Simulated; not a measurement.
**MoSi$_{2}$: single-point calculation**

- system: MoSi$_{2}$ (I4/mmm, 3 atoms in the cell)
- method: DFT, PBE, PAW with the program's default frozen-core files, scalar-relativistic, no spin polarisation

It belongs to a series of runs on one base structure; here: volume scaled by 1, to set the pressure. Figures and captions count atoms from 1; the log counts them from 0 in places.

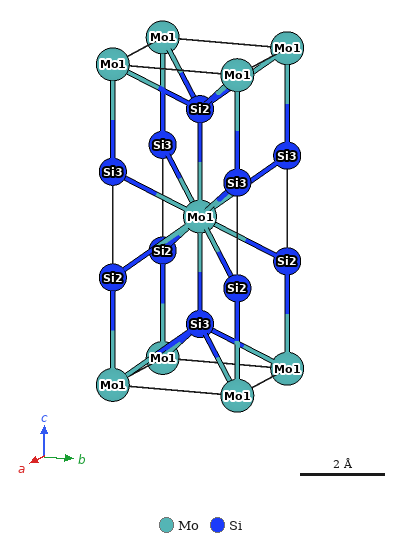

The structure (ball-and-stick view of the cell 2 times as large as that of the calculation, set on its symmetry axes, seen slightly off an axis; atoms are numbered from 1 in the order of the input). An atom can appear more than once, as a periodic image.

### Summary

| quantity | value |
| --- | --- |
| outcome | converged |
| space group (tolerance 0.01 Å) | I4/mmm (139) |
| electrons treated | 22 |
| free energy | −6229.1296 eV |
| Fermi energy | 15.740 eV |
| pressure | 0.04 GPa |
| largest force (length of the vector) | 0.001 eV/Å |
| hardware | 2 threads of Arm Neoverse V2, 112 GiB of memory available, shared host |
| wall time | 4.2 s (CPU time 7.7 s) |
| peak memory | 0.42 GiB |

### The input
```yaml
crystal:
  lattice:
    - [-1.6082476467, 1.6082476467, 3.9371167412]
    - [1.6082476467, -1.6082476467, 3.9371167412]
    - [1.6082476467, 1.6082476467, -3.9371167412]
  atoms:
    - { symbol: Mo, position: [0.0, 0.0, 0.0] }
    - { symbol: Si, position: [0.335060364, 0.335060364, 0.0] }
    - { symbol: Si, position: [-0.335060364, -0.335060364, 0.0] }
kpoints:
  mp_grid: { grid: [14, 14, 14] }
scf:
  occupations: { method: fermi_dirac, width: 0.1 }
hamiltonian:
  xc: pbe
  pseudopotentials: { kind: paw }
output:
  forces: true
  stress: true
  eigenvalues: true
```

Launched with:
```bash
dft run input.yaml --threads 2 --pin off --max-ram 5120MiB --backend cpu --events-out ev --progress --plain --runs-dir out
```

### The program's output
```
Engine: dft, aarch64-unknown-linux-gnu
Pseudopotentials: kind: paw
Pseudopotential: Mo, paw, valence charge 14, recommended cutoff 420 eV (normal), Mo.paw
Pseudopotential: Si, paw, valence charge 4, recommended cutoff 420 eV (normal), Si.paw
Functional definition: PBE
  parameter kappa = 0.804
  parameter beta = 0.06672455060314922
  exchange = pbe_x(kappa = kappa, mu = beta*pi^2/3)
  correlation = pbe_c(beta = beta)
Crystal: 3 atoms, lattice volume = 40.733 Å³
Basis set: ecut = 420 eV, 793 PW (Γ), exchange–correlation on 64×64×64 points (8 copies of the dense FFT grid, shifted against one another)
Bands: 15, of which v1, the nominal top of the filled ones, is band 11 counted from 1 (10 counted from 0)
Symmetry: 16 space group operations
Space group: I4/mmm (ITA 139), of the structure as read, at distance tolerance 3.4e-5 Å
k-points: 244 of 2744
Non-local potential: Mo, projectors of the file, l = 0: 3, l = 1: 2, l = 2: 2, l = 3: 1
Non-local potential: Si, projectors of the file, l = 0: 2, l = 1: 2, l = 2: 2
PAW form: soft (Blöchl's): semilocal exchange-correlation on the pseudo side does not see the compensation charge
PAW one-centre angular grid: Mo, 590 points (default); XC on 64 Gauss nodes
PAW one-centre angular grid: Si, 110 points (default); XC on 64 Gauss nodes
Initial density: superposition of atomic densities (neutral atoms: chi_scale 0, normalization atom), corrected by the library's trained network
Initial wavefunctions: pseudopotential atomic-orbital guess
Functional: x = pbe(κ = 0.804, μ = 0.2195149727645171), c = pbe(β = 0.06672455060314922)
SCF iter   1: F=—  HF=-6229.130765 eV  |F-HF|=—  |Δ(HF+E_count)|=         —  Δρ=4.42e-3  dr2=7.20e-3  ethr=1.77e-3  ⟨swp⟩=5.1  Hψ=20646  notcnv=0
preconditioner: auto → Kerker (q_TF=auto, 2.462 Å⁻¹)  [metal: Δε(μ)=0.092 eV  Ē_g=7.649 eV  σ=0.100 eV  W_gap=0.22  n_scr=10 (ndim 8)  ℏωp=21.8 eV  f_vac=0.000  D(μ)=0.29/eV (n_scr^D=0)]
SCF iter   2: F=—  HF=-6229.129958 eV  |F-HF|=—  |Δ(HF+E_count)|=   8.08e-4  Δρ=2.33e-3  dr2=1.93e-3  ethr=3.27e-5  ⟨swp⟩=1.2  Hψ=5696  notcnv=0
SCF iter   3: F=—  HF=-6229.129668 eV  |F-HF|=—  |Δ(HF+E_count)|=   2.89e-4  Δρ=4.95e-4  dr2=1.82e-4  ethr=8.77e-6  ⟨swp⟩=2.4  Hψ=6173  notcnv=0
SCF iter   4: F=—  HF=-6229.129633 eV  |F-HF|=—  |Δ(HF+E_count)|=   3.57e-5  Δρ=1.40e-4  dr2=6.52e-6  ethr=8.26e-7  ⟨swp⟩=2.4  Hψ=4877  notcnv=0
SCF iter   5: F=—  HF=-6229.129634 eV  |F-HF|=—  |Δ(HF+E_count)|=   9.06e-7  Δρ=2.39e-5  dr2=2.08e-7  ethr=2.96e-8  ⟨swp⟩=2.1  Hψ=5108  notcnv=0
SCF iter   6: F=-6229.129634 eV  HF=-6229.129634 eV  |F-HF|=9.60e-10  |Δ(HF+E_count)|=   1.15e-9  Δρ=4.15e-6  dr2=5.08e-9  ethr=4.55e-10  ⟨swp⟩=4.9  Hψ=15278  notcnv=0
SCF 1 converged in 6 iterations: F = -6229.129634 eV  dr2 = 5.08e-9
  greatest PAW one-centre occupation: 0.998 electrons in one spin orbital (limit 2), on the Mo atom at site 0 (counted from 0), in its partial waves of l = 0
SCF converged after 6 iterations
Free energy (F): -6229.129634 eV
Harris-Foulkes:  -6229.129634 eV  (|F-HF|=9.60e-10)
Internal energy: -6229.119274 eV  (E = F + TS)
E sigma→0 (E₀):  -6229.124454 eV
Entropy (-TS):   -0.010360 eV (-3.453 meV/atom)
Fermi energy:    15.739720 eV
--- Per-component energies (eV) ---
  E_band       = -51.115150
  E_kinetic    = 530.217287
  E_local      = -1157.974284  (includes V_loc(G=0)·N_el)
  E_nonlocal   = 192.525430
  E_hartree    = 430.644251
  E_xc         = -298.080313
  E_vxc        = -328.301071  (∫ρ·V_xc dr)
  E_paw        = -4226.711828  (= ΣΔE_a)
  E_vpaw       = -148.869351  (= ΣTr[D̂ρ^β])
  E_aug_tail   = 0.000040  (compensation charges beyond the density's cutoff)
  E_ewald      = -1699.739857
  E_smearing   = -0.010360  (= −TS)
  E_closure    = -0.000000  (closes the sum)
  Σ components = -6229.129634   (vs F -6229.129634, Δ=0.00e0)
--- Forces (eV/Å), atoms counted from 1 ---
  atom   1  Mo     0.00000000     0.00000000     0.00000000
  atom   2  Si    -0.00000000     0.00000000     0.00088989
  atom   3  Si     0.00000000     0.00000000    -0.00088989
  max |Σ_I F_I| component: 9.71e-17 eV/Å
--- Stress (GPa, compression-positive) ---
        0.045535       0.000000       0.000000
        0.000000       0.045535       0.000000
        0.000000      -0.000000       0.032793
  P = ⅓ Tr σ = 0.0413 GPa (0.413 kbar)
--- Band table (eV; the first three rows and the last of 244) ---
  k-point 0: bands = ["-44.9906", "-19.1319", "-19.0606", "-19.0606", "2.4222", "9.4388", "12.3185", "12.7549", "13.1609", "13.1609", "16.1026", "18.8198", "18.9885", "19.2200", "19.2200"]
  k-point 1: bands = ["-44.9889", "-19.1296", "-19.0725", "-19.0708", "2.5785", "9.5770", "11.7989", "12.7746", "12.7962", "13.7343", "15.5238", "18.3491", "19.0415", "19.2394", "19.2932"]
  k-point 2: bands = ["-44.9842", "-19.1230", "-19.1049", "-19.0993", "3.0355", "9.9393", "11.1667", "11.9277", "12.9286", "14.3022", "14.3468", "17.9046", "19.0232", "19.4344", "19.4579"]
  k-point 243: bands = ["-44.9901", "-19.1545", "-19.0622", "-19.0622", "4.2929", "5.7144", "12.2893", "13.5928", "15.1755", "15.1755", "15.2627", "15.2627", "16.2330", "20.4322", "20.7333"]
```
